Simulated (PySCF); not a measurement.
## Single-point calculation of COP (charge −1)

The run: single-point calculation of COP, charge −1, SMILES [O-]C#P. Method and program: r2SCAN/STO-3G, RKS (PySCF 2.14.0).

The geometry comes from this level: GFN2-xTB.

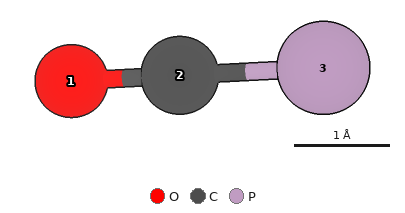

**Figure 1.** The input geometry (ball-and-stick view, seen at a tilt; atoms are numbered from 1 in the order of the input).

### Input (job.py)
```python
from pyscf import gto, dft

system = gto.M(
    atom='''
O      1.468771     1.753023     1.000213
C      0.144583     0.171209     0.098568
P     -1.613354    -1.924214    -1.098781
''',
    charge=-1,
    unit='bohr',
    max_memory=1860,
    verbose=3,
    basis='sto-3g',
    spin=0,
)

calc0 = dft.RKS(system, xc='r2scan')
calc0.grids.level = 5
calc0.conv_tol = 1e-10
calc0.kernel()
if not calc0.converged:
    calc0 = calc0.newton().run(calc0.mo_coeff, calc0.mo_occ)

e_final = calc0.e_tot
print('Final energy', e_final)
```

Machine: 1 thread of Intel Xeon @ 2.90GHz (Ice Lake), 16 GiB of memory available, shared host.

Launch command:
```bash
OMP_NUM_THREADS=1 python job.py
```

### Log
```
converged SCF energy = -449.076252628875
Final energy -449.07625262887524
```

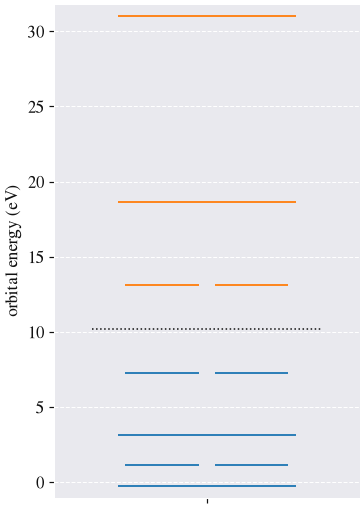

**Figure 2.** Orbital energies near the frontier; the dotted line parts filled from empty levels, and levels within 0.02 eV of each other stand side by side. Highest filled 7.27 eV, lowest empty 13.14 eV, 5.87 eV apart.

### Summary

```json
{"quantity": "outcome", "value": "converged"}
{"quantity": "total energy", "value": "−449.076253 hartree"}
{"quantity": "basis functions", "value": "19"}
{"quantity": "HOMO", "value": "7.27 eV"}
{"quantity": "LUMO", "value": "13.14 eV"}
{"quantity": "wall time", "value": "4.5 s"}
{"quantity": "peak memory", "value": "0.2 GiB"}
```

Also noted for this run: dipole of an ion depends on the origin.
